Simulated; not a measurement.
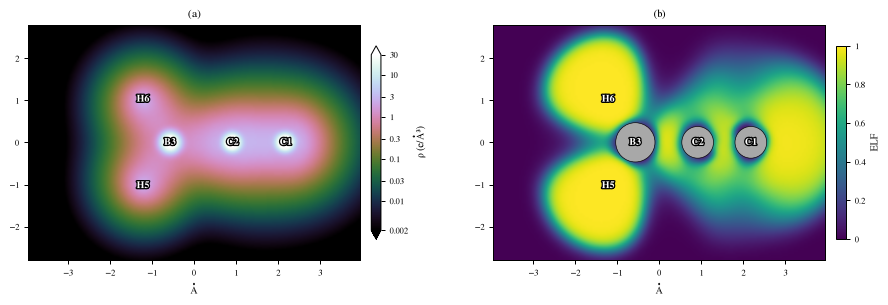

C₂H₂BZn (charge −1). (a) total electron density; (b) ELF on the plane of atoms C2, B3 and H6. Grey discs cover the atomic cores in the ELF map.

Geometry: B3LYP-D3(BJ)/def2-SVPD.

Theory: isolated molecule in a Gaussian basis; Kohn-Sham density functional theory, functional PBE0.

```yaml
atoms:
  - { symbol: C, position_ang: [0.0004, -0.5400, 0.8254] }
  - { symbol: C, position_ang: [1.0381, -0.1564, 0.2121] }
  - { symbol: B, position_ang: [2.2562, 0.2890, -0.5043] }
  - { symbol: Zn, position_ang: [3.3111, -1.7679, 0.6750] }
  - { symbol: H, position_ang: [3.0406, 1.0908, -0.0267] }
  - { symbol: H, position_ang: [2.5295, -0.0905, -1.6301] }
```

> What does the map show?

The section cuts through C, B and H sites. C–C (1.26 Å): ρ at the midpoint is about 2.7 e/Å³; the ELF peaks at about 0.90 between the atoms; a multiple bond. C–B (1.48 Å): ρ is about 1.6 e/Å³ halfway; the ELF peaks at about 0.95 between the atoms (localised, covalent bonding). B–H (1.22 Å): ρ at the midpoint is about 1.2 e/Å³; the ELF climbs to about 1 towards the hydrogen, as it does in any bond to H; a covalent bond by its length. The ELF also peaks beside C1, away from the bonds: lone-pair regions.

The run behind this (6 atoms in its input) needed 4.5 s of wall time on 2 threads of Intel Xeon at 2.7 GHz. The command was `dft run input.yaml --threads 2 --pin off --max-ram 4350MiB --events-out events.jsonl --progress --plain --runs-dir runs`. The host was shared, and the program was a development build.
